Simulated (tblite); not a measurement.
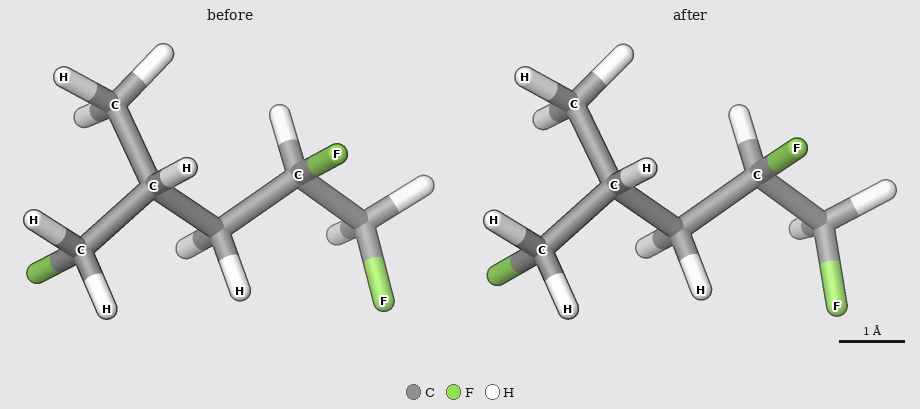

The structure of C6H11F3 before (left) and after (right) a relaxation, at one scale.

Style: stick. Shown at a tilt.

Theory: tblite 0.8.0, GFN2-xTB geometry optimisation, gas phase. 

### What changed between the two?

An F atom moves most after the best rigid fit: 0.16 Å. Largest moves by element: F 0.16 Å, H 0.14 Å, C 0.02 Å. Some distances before and after: C–H 1.117 → 1.094 Å, C–F 1.361 → 1.383 Å, C–H 1.088 → 1.097 Å, C–C 1.541 → 1.534 Å. Over 41 geometry steps the energy falls by 1.27 kcal/mol.

Time and hardware: the GFN2-xTB geometry optimisation behind this (20 atoms in its input) took 0.43 s of wall time on one thread of Arm Neoverse N1, with a peak memory of 0.18 GiB. The host was shared with other jobs, which can slow a run.
